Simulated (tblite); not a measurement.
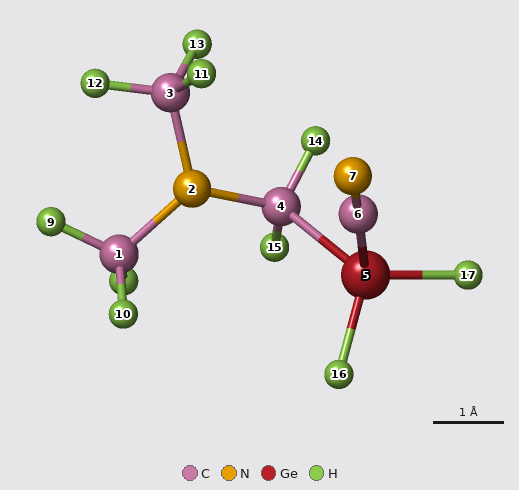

The input geometry (ball-and-stick view, seen at a tilt; atoms are numbered from 1 in the order of the input). Sticks mark near contacts. Bond lengths as drawn: C–Ge 1.91 to 2.01 Å, C–H 1.09 to 1.10 Å, C–N 1.15 to 1.44 Å and Ge–H 1.50 to 1.51 Å.

**Run report: C$_{4}$H$_{10}$GeN$_{2}$, saddle-point search**

The run: saddle-point search of C$_{4}$H$_{10}$GeN$_{2}$, SMILES CN(C)[CH2][GeH2][C]#N. Method and program: GFN2-xTB saddle search (eigenvector following) and harmonic vibrations, gas phase (tblite 0.8.0).

The input
```
{"job": {"xc": "GFN2-xTB", "basis": "xTB", "kind": "saddle"}, "charge": 0, "multiplicity": 1}
C     -1.568591    -0.626165     0.932234
N     -0.721913     0.127506     0.046562
C     -1.077823     1.467391    -0.345578
C      0.060485    -0.627630    -0.881266
Ge     1.923379    -0.928192    -0.182237
C      2.578099     0.741123     0.483160
N      2.947745     1.754281     0.869886
H     -1.990667    -1.517580     0.447366
H     -2.389629    -0.006703     1.287912
H     -0.990554    -0.957908     1.804439
H     -0.247794     2.146927    -0.118882
H     -1.950976     1.801830     0.210769
H     -1.299968     1.546724    -1.418412
H      0.149260    -0.089296    -1.829044
H     -0.400772    -1.598213    -1.101731
H      2.036602    -1.858038     0.994276
H      2.943117    -1.376057    -1.199453
```

The first line tells a small driver script what to run in tblite; the rest is the geometry in Å.

Run on 1 CPU thread, shared host.

Run as:
```bash
OMP_NUM_THREADS=1 python <driver script> task.json out
```

The program's output
```
step      E/eV     max force
  0    -581.08668   0.0649
  1    -581.08182   0.1856
  2    -581.08660   0.0672
  3    -581.08551   0.0380
  4    -581.08872   0.0987
  5    -581.08704   0.0323
  6    -581.08919   0.0265
  7    -581.09212   0.0436
  8    -581.09549   0.0539
  9    -581.09878   0.0661
 10    -581.10144   0.0770
 11    -581.10438   0.0402
 12    -581.10789   0.0727
 13    -581.11084   0.0666
 14    -581.11042   0.2542
 15    -581.11188   0.0811
 16    -581.11308   0.0461
 17    -581.11408   0.0403
 18    -581.11518   0.0828
 19    -581.11464   0.0299
 20    -581.11521   0.0302
 21    -581.11556   0.0163
 22    -581.11591   0.0372
 23    -581.11572   0.0071
 24    -581.11589   0.0133
 25    -581.11602   0.0187
 26    -581.11611   0.0099
 27    -581.11617   0.0294
 28    -581.11615   0.0033
lowest wavenumbers (cm-1): -282.3 25.6 59.7 74.3 101.3 120.3
```

Trajectory as extended XYZ (Å, eV, eV/Å), 6 of the 12 frames kept, from step=0 to step=28
```
17
Properties=species:S:1:pos:R:3:forces:R:3 step=0 energy=-581.08668
C    -1.5686   -0.6262    0.9322    0.0000   0.0010  -0.0020
N    -0.7219    0.1275    0.0466    0.0380   0.0110   0.0310
C    -1.0778    1.4674   -0.3456   -0.0030  -0.0010   0.0040
C     0.0605   -0.6276   -0.8813    0.0110   0.0030   0.0020
Ge    1.9234   -0.9282   -0.1822    0.0140  -0.0030  -0.0090
C     2.5781    0.7411    0.4832    0.0030  -0.0030  -0.0090
N     2.9477    1.7543    0.8699    0.0030  -0.0060   0.0000
H    -1.9907   -1.5176    0.4474   -0.0210   0.0490  -0.0270
H    -2.3896   -0.0067    1.2879    0.0200  -0.0100   0.0140
H    -0.9906   -0.9579    1.8044   -0.0310  -0.0440  -0.0240
H    -0.2478    2.1469   -0.1189   -0.0230   0.0160  -0.0510
H    -1.9510    1.8018    0.2108    0.0220   0.0080   0.0130
H    -1.3000    1.5467   -1.4184   -0.0430  -0.0390   0.0290
H     0.1493   -0.0893   -1.8290   -0.0050   0.0040   0.0010
H    -0.4008   -1.5982   -1.1017   -0.0030   0.0080   0.0080
H     2.0366   -1.8580    0.9943   -0.0140   0.0170   0.0040
H     2.9431   -1.3761   -1.1995    0.0330  -0.0110   0.0180
17
Properties=species:S:1:pos:R:3:forces:R:3 step=5 energy=-581.08704
C    -1.5886   -0.6357    0.9221   -0.0020  -0.0060  -0.0030
N    -0.7855    0.0979   -0.0119    0.0240   0.0050  -0.0020
C    -1.0624    1.4677   -0.3419   -0.0110   0.0080   0.0080
C     0.0438   -0.6438   -0.8954    0.0000   0.0010   0.0030
Ge    1.9236   -0.9021   -0.1838    0.0000   0.0010   0.0030
C     2.5817    0.7641    0.4860   -0.0020  -0.0050  -0.0050
N     2.9510    1.7740    0.8820    0.0040   0.0120   0.0000
H    -2.0536   -1.5144    0.4556   -0.0210   0.0110  -0.0220
H    -2.3771    0.0005    1.3167    0.0020   0.0080   0.0170
H    -0.9787   -0.9851    1.7659    0.0020  -0.0300  -0.0040
H    -0.1893    2.0977   -0.1291   -0.0060  -0.0040  -0.0310
H    -1.8958    1.8323    0.2550    0.0300  -0.0050   0.0030
H    -1.3189    1.5874   -1.4033   -0.0250  -0.0090   0.0090
H     0.1242   -0.1301   -1.8578    0.0040   0.0030   0.0050
H    -0.3783   -1.6370   -1.0890    0.0010   0.0090   0.0030
H     2.0363   -1.8192    1.0043   -0.0050   0.0060   0.0090
H     2.9676   -1.3543   -1.1754    0.0060  -0.0060   0.0070
17
Properties=species:S:1:pos:R:3:forces:R:3 step=10 energy=-581.10144
C    -1.6044   -0.6693    0.8894    0.0010  -0.0020  -0.0030
N    -0.8407    0.0820   -0.0598    0.0010   0.0090  -0.0110
C    -1.0858    1.4677   -0.3341   -0.0190   0.0240  -0.0030
C     0.0515   -0.6240   -0.9027   -0.0030  -0.0050  -0.0030
Ge    1.9133   -0.8842   -0.1273    0.0100  -0.0010   0.0060
C     2.6366    0.7887    0.4565    0.0200   0.0580   0.0210
N     3.0412    1.8065    0.7968   -0.0320  -0.0650  -0.0260
H    -2.1370   -1.5020    0.4089   -0.0120   0.0050  -0.0050
H    -2.3366   -0.0251    1.3693    0.0070   0.0030   0.0120
H    -0.9543   -1.0901    1.6695    0.0050  -0.0110  -0.0120
H    -0.1667    2.0554   -0.2074   -0.0310  -0.0190  -0.0170
H    -1.8332    1.8534    0.3574    0.0510  -0.0150  -0.0290
H    -1.4517    1.6198   -1.3614    0.0090   0.0000   0.0540
H     0.1709   -0.0908   -1.8500    0.0000  -0.0040   0.0060
H    -0.3411   -1.6213   -1.1337    0.0050   0.0060   0.0000
H     1.9899   -1.7384    1.1117   -0.0020   0.0140  -0.0060
H     2.9480   -1.4283   -1.0833   -0.0070   0.0040   0.0170
17
Properties=species:S:1:pos:R:3:forces:R:3 step=17 energy=-581.11408
C    -1.6494   -0.7011    0.8422   -0.0140  -0.0110   0.0130
N    -0.8653    0.0438   -0.0948   -0.0040   0.0050   0.0000
C    -1.0239    1.4528   -0.3008   -0.0040   0.0060   0.0040
C     0.0492   -0.6591   -0.9133    0.0010   0.0000   0.0000
Ge    1.9075   -0.8502   -0.0981    0.0000   0.0010   0.0020
C     2.5849    0.8672    0.4061    0.0040   0.0090   0.0010
N     2.9616    1.9100    0.6979   -0.0040  -0.0090  -0.0060
H    -2.3424   -1.3927    0.3378    0.0210   0.0280   0.0200
H    -2.2313   -0.0201    1.4602    0.0190  -0.0270  -0.0140
H    -0.9997   -1.2933    1.5020   -0.0260   0.0140  -0.0230
H    -0.0486    1.9544   -0.2731   -0.0180  -0.0090  -0.0030
H    -1.6428    1.8744    0.4886    0.0160  -0.0110  -0.0150
H    -1.4968    1.6740   -1.2695    0.0090   0.0000   0.0170
H     0.1669   -0.1475   -1.8726    0.0010  -0.0010   0.0010
H    -0.3198   -1.6680   -1.1212    0.0010   0.0010   0.0000
H     1.9686   -1.6176    1.1970   -0.0010   0.0030   0.0000
H     2.9813   -1.4271   -0.9883    0.0000   0.0000   0.0020
17
Properties=species:S:1:pos:R:3:forces:R:3 step=22 energy=-581.11591
C    -1.6812   -0.7254    0.8123    0.0030  -0.0030  -0.0030
N    -0.8774    0.0272   -0.1023   -0.0020   0.0020   0.0020
C    -1.0057    1.4446   -0.2669    0.0000  -0.0040  -0.0010
C     0.0537   -0.6638   -0.9113   -0.0010   0.0000   0.0010
Ge    1.9069   -0.8293   -0.0755    0.0030   0.0030   0.0050
C     2.6021    0.9049    0.3419    0.0110   0.0270   0.0060
N     2.9904    1.9574    0.5802   -0.0120  -0.0340  -0.0090
H    -2.4285   -1.3427    0.2913    0.0060   0.0060   0.0030
H    -2.2031   -0.0506    1.4871   -0.0010  -0.0020   0.0010
H    -1.0515   -1.3919    1.4153   -0.0050   0.0060  -0.0070
H    -0.0192    1.9224   -0.2362   -0.0040  -0.0040   0.0000
H    -1.6065    1.8576    0.5401    0.0000   0.0000   0.0000
H    -1.4826    1.7041   -1.2236    0.0030  -0.0020   0.0060
H     0.1748   -0.1527   -1.8706    0.0010   0.0000   0.0000
H    -0.3008   -1.6767   -1.1205    0.0000   0.0000   0.0000
H     1.9447   -1.5229    1.2620    0.0000   0.0040  -0.0050
H     2.9839   -1.4621   -0.9233   -0.0020   0.0010   0.0030
17
Properties=species:S:1:pos:R:3:forces:R:3 step=28 energy=-581.11615
C    -1.6962   -0.7361    0.7997    0.0000   0.0000   0.0000
N    -0.8813    0.0221   -0.1002    0.0000   0.0000   0.0000
C    -1.0002    1.4418   -0.2485    0.0000   0.0000   0.0000
C     0.0558   -0.6629   -0.9074    0.0000   0.0000   0.0000
Ge    1.9076   -0.8204   -0.0669    0.0000   0.0000   0.0000
C     2.6177    0.9170    0.3082    0.0010   0.0030   0.0000
N     3.0156    1.9714    0.5197   -0.0010  -0.0030  -0.0010
H    -2.4499   -1.3349    0.2669    0.0000   0.0000   0.0000
H    -2.2114   -0.0670    1.4853    0.0000   0.0000   0.0000
H    -1.0761   -1.4200    1.3919    0.0000   0.0000   0.0000
H    -0.0116    1.9140   -0.2007    0.0000   0.0000   0.0000
H    -1.6087    1.8483    0.5561    0.0000   0.0000   0.0000
H    -1.4639    1.7154   -1.2075    0.0000   0.0000   0.0000
H     0.1774   -0.1503   -1.8660    0.0000   0.0000   0.0000
H    -0.2934   -1.6770   -1.1184    0.0000   0.0000   0.0000
H     1.9381   -1.4812    1.2868    0.0000   0.0010   0.0000
H     2.9803   -1.4801   -0.8991    0.0000   0.0000   0.0000
```

Summary

```json
{"quantity": "outcome", "value": "converged"}
{"quantity": "total energy", "value": "−581.1161 eV"}
{"quantity": "point group", "value": "C1"}
{"quantity": "wall time", "value": "8.1 s"}
{"quantity": "peak memory", "value": "0.2 GiB"}
```

Hardware: one thread of AMD EPYC 7B13. The machine was shared with other jobs.
